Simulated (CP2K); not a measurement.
**CH4BI (SMILES CBI): PM6**

Aim: the vertical singlet–triplet gap of CH4BI at PM6, from 2 runs. 

The results are computed with CP2K 2026.2.

4 further runs of the same task are left out: 2 that didn't finish, 2 set aside as unsound or not needed.

**1. The system as given**

CH4BI has 7 atoms, charge 0, and is taken as a singlet. As SMILES, `CBI`. Geometry: relaxed at PBE0-D4/def2-TZVP.

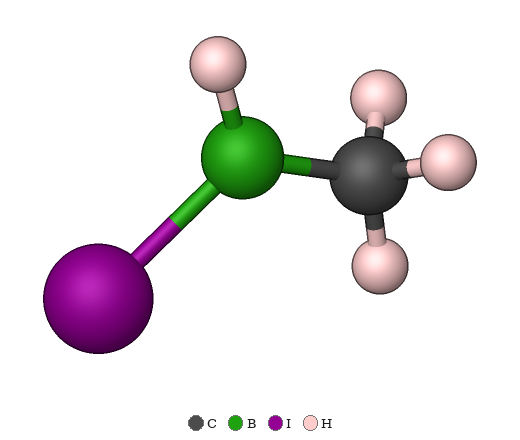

The structure, seen from a chosen angle (carbon dark grey, boron green, iodine purple, hydrogen pink).

**2. A single-point energy at PM6**

mol.inp reads:

```
&FORCE_EVAL
  METHOD QS
  &DFT
    CHARGE 0
    MULTIPLICITY 1
    &QS
      METHOD PM6
      EPS_DEFAULT 1.0E-10
      &SE
        &COULOMB
          CUTOFF [angstrom] 50
          RC_RANGE [angstrom] 0
        &END COULOMB
        &EXCHANGE
          CUTOFF [angstrom] 50
          RC_RANGE [angstrom] 0
        &END EXCHANGE
      &END SE
    &END QS
    # cluster boundary conditions
    &POISSON
      PERIODIC NONE
      POISSON_SOLVER ANALYTIC
    &END POISSON
    &SCF
      SCF_GUESS ATOMIC
      EPS_SCF 1.0E-06
      MAX_SCF 150
      ADDED_MOS 2
      &DIAGONALIZATION
        ALGORITHM STANDARD
      &END DIAGONALIZATION
      &MIXING
        METHOD DIRECT_P_MIXING
        ALPHA 0.4
      &END MIXING
    &END SCF
    &PRINT
      &MOMENTS
        PERIODIC F
        REFERENCE COM
        MAX_MOMENT 1
      &END MOMENTS
      &MO ON
        ENERGIES T
        OCCUPATION_NUMBERS T
        NDIGITS 6
        &EACH
          QS_SCF 0
        &END EACH
        ADD_LAST NUMERIC
      &END MO
      &HIRSHFELD OFF
      &END HIRSHFELD
    &END PRINT
  &END DFT
  # structure
  &SUBSYS
    &CELL
      ABC [angstrom] 14.9 14.5 15.1
      PERIODIC NONE
    &END CELL
    &COORD
      UNIT bohr
      C     -1.2075350     0.0164406    -0.7415285
      B      1.3460519    -0.3815357     0.6186963
      I      2.9252960     2.3867241     3.0575769
      H     -2.1675159     1.7925942    -0.3410956
      H     -0.8972420    -0.1362493    -2.7873460
      H     -2.4723287    -1.5605358    -0.2783567
      H      2.5889248    -2.2457505     0.3858821
    &END COORD
    &TOPOLOGY
      &CENTER_COORDINATES
      &END CENTER_COORDINATES
    &END TOPOLOGY
  &END SUBSYS
&END FORCE_EVAL

&GLOBAL
  PROJECT_NAME mol
  RUN_TYPE ENERGY
  PRINT_LEVEL MEDIUM
&END GLOBAL
```

The run is started by

```sh
OMP_NUM_THREADS=1 cp2k.psmp mol.inp > mol.out
```

What it wrote:

```text
CP2K| version string:                                       CP2K version 2026.2
[...]
 GLOBAL| Method name                                                        CP2K
[...]
 GLOBAL| Run type                                                         ENERGY
[...]
                             - Atoms:                                          7
[...]
                             - Spherical basis functions:                     21
[...]
 Number of electrons:                                                         18
[...]
     1 P_Mix/Diag. 0.40E+00    0.0     0.79771269       -14.1438003591 -1.41E+01
[...]
    16 DIIS/Diag.  0.20E-06    0.0     0.00000086       -17.6816891569 -1.61E-11
  *** SCF run converged in    16 steps ***
  Core-core repulsion energy [eV]:                            679.48410027789055
  Core Hamiltonian energy [eV]:                              -770.34076627993886
  Two-electron integral energy [eV]:                         -780.57312975899697
  Electronic energy [eV]:                                   -1160.62733115943729
  Total energy [eV]:                                         -481.14323088154674
  Atomic reference energy [eV]:                               481.29377794589243
  Heat of formation [kcal/mol]:                                 3.47169805335839
[...]
 SE_DIPOLE| Moment [Debye]          1.38121395       1.46932162       1.65264676
 SE_DIPOLE| Derivative [a.u.]       0.00000000       0.00000000       0.00000000
 ENERGY| Total FORCE_EVAL ( QS ) energy [hartree]            -17.681689156930560
[...]
```

Wall time 0.26 s (1 thread of Arm Neoverse V1, shared host).

**3. The triplet**

mol.inp: that of step 2 with these lines changed.

```diff
@@ -1,6 +1,12 @@
+&GLOBAL
+  PROJECT_NAME mol
+  RUN_TYPE ENERGY
+  PRINT_LEVEL MEDIUM
+&END GLOBAL
 &FORCE_EVAL
-  METHOD QS
+  METHOD Quickstep
   &DFT
     CHARGE 0
-    MULTIPLICITY 1
+    MULTIPLICITY 3
+    UKS T
     &QS
@@ -19,3 +25,2 @@
     &END QS
-    # cluster boundary conditions
     &POISSON
@@ -56,3 +61,2 @@
   &END DFT
-  # structure
   &SUBSYS
@@ -78,7 +82 @@
 &END FORCE_EVAL
-
-&GLOBAL
-  PROJECT_NAME mol
-  RUN_TYPE ENERGY
-  PRINT_LEVEL MEDIUM
-&END GLOBAL
```

The run is started by

```sh
OMP_NUM_THREADS=1 cp2k.psmp -i mol.inp > mol.out 2>&1
```

What it wrote:

```text
CP2K| version string:                                       CP2K version 2026.2
[...]
 GLOBAL| Method name                                                        CP2K
[...]
 GLOBAL| Run type                                                         ENERGY
[...]
                             - Atoms:                                          7
[...]
                             - Spherical basis functions:                     21
[...]
 Number of electrons:                                                         10
[...]
     1 P_Mix/Diag. 0.40E+00    0.0     0.52005710       -14.1438003591 -1.41E+01
[...]
    33 DIIS/Diag.  0.48E-06    0.0     0.00000073       -17.6081804295 -2.04E-12
  *** SCF run converged in    33 steps ***
  Core-core repulsion energy [eV]:                            679.48410027789055
  Core Hamiltonian energy [eV]:                              -748.76372740296301
  Two-electron integral energy [eV]:                         -819.72665911630088
  Electronic energy [eV]:                                   -1158.62705696111357
  Total energy [eV]:                                         -479.14295668322296
  Atomic reference energy [eV]:                               481.29377794589243
  Heat of formation [kcal/mol]:                                49.59912053538404
[...]
 SE_DIPOLE| Moment [Debye]         -0.07701847      -0.65192815      -0.36630720
 SE_DIPOLE| Derivative [a.u.]       0.00000000       0.00000000       0.00000000
 ENERGY| Total FORCE_EVAL ( QS ) energy [hartree]            -17.608180429521909
[...]
```

Wall time 0.3 s (1 thread of Arm Neoverse V1, shared host).

**4. What came out**

Level: PM6.

| quantity | value |
| --- | --- |
| singlet: total energy | -17.68169 Eh |
| singlet: dipole moment | 2.61 D |
| singlet: HOMO energy | -9.47 eV |
| singlet: LUMO energy | -0.96 eV |
| singlet: HOMO–LUMO gap | 8.51 eV |
| singlet: heat of formation | 3.5 kcal/mol |
| triplet: total energy | -17.60818 Eh |
| triplet: dipole moment | 0.75 D |
| triplet: HOMO energy (highest over α and β) | -7.25 eV |
| triplet: LUMO energy (lowest over α and β) | -2.91 eV |
| triplet: heat of formation | 49.6 kcal/mol |
| vertical energy of the triplet above the singlet | 2.000 eV |

At this shape the triplet lies 2.00 eV (193 kJ/mol) above the singlet.
